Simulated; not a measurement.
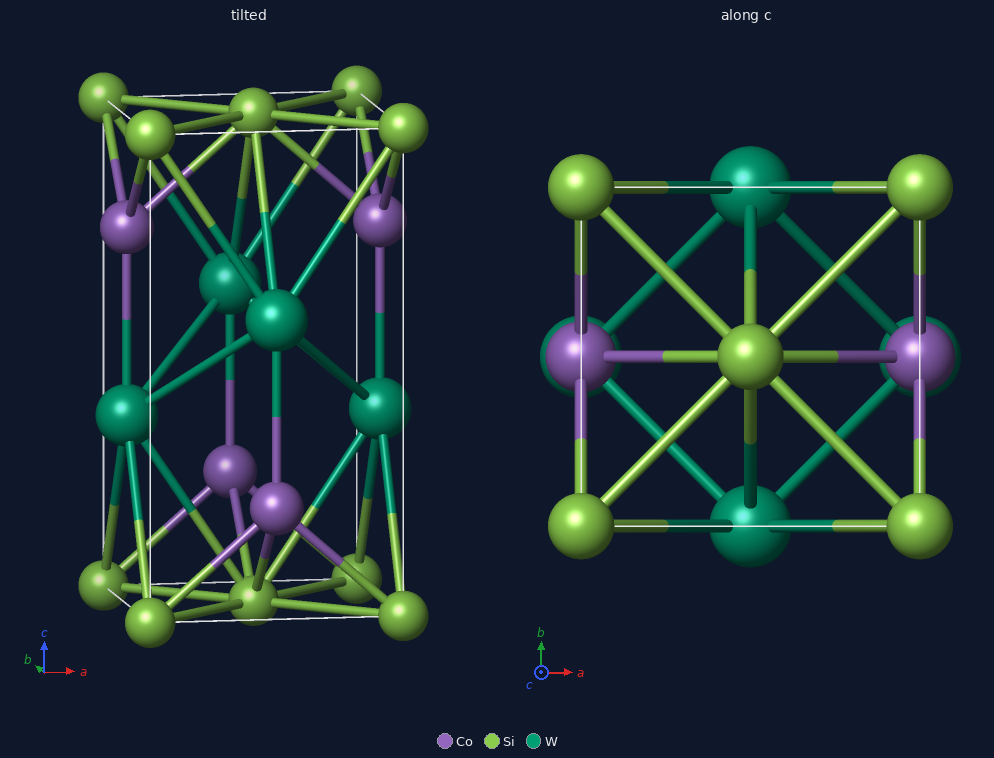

The structure above is drawn in ball-and-stick style and viewed slightly off an axis and along the c axis. The lines enclose the conventional unit cell; boundary atoms appear with their images. Cell: a = 3.44 Å, b = 3.44 Å, c = 6.60 Å, α = 90.00°, β = 90.00°, γ = 90.00°.

Provenance: a random cell made by a generator, so it need not be a real form of the compound. Earlier steps of the study may have refined or changed the cell and positions. It went into a calculation with the program.

What is this?

Composition: CoSiW. The space group is P4/nmm (No. 129); the lattice is primitive tetragonal. The arrangement is known as PbFCl type. Atoms per cell: 6 (2 Co, 2 Si, 2 W).

All computed values are from DFT PBE, scalar-relativistic, plane waves, PAW. Settings: 420 eV cutoff, a 12×12×6 grid in reciprocal space, Gaussian smearing of 0.1 eV, no spin polarisation (a spin-restricted run, not always the ground state).

Metal or not?

A metal: bands cross the Fermi level.

What net charge does each kind of atom have (Bader)?

Co -0.87 e; Si +0.42 e; W +0.46 e.

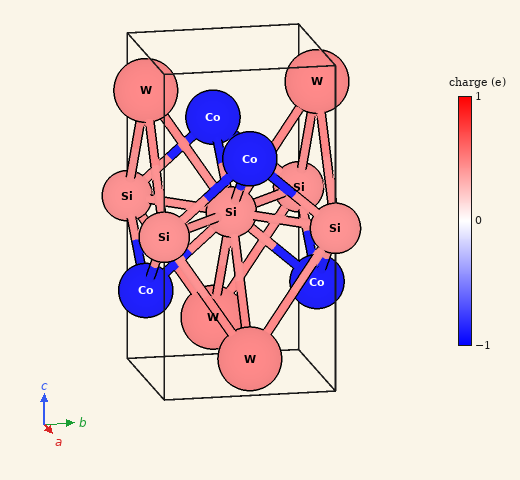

The atoms coloured by those charges. The run's cell of 6 atoms is drawn, so axes and origin can differ from the first picture.

Are forces and stress small enough to call this relaxed?

Yes. The largest force is 0.01 eV/Å. The pressure is 0.0 GPa, close to zero.

Cost: the PBE single point behind this (6 atoms in its input) took 2.7 min of wall time on one thread of Intel Xeon Platinum 8259CL (Skylake/Cascade Lake), with a peak memory of 0.75 GiB. Command: `dft run input.yaml --threads 1 --pin off --max-ram 2560MiB --backend cpu --events-out ev --progress --plain --runs-dir out`. The host was shared with other jobs. The program was a development build.
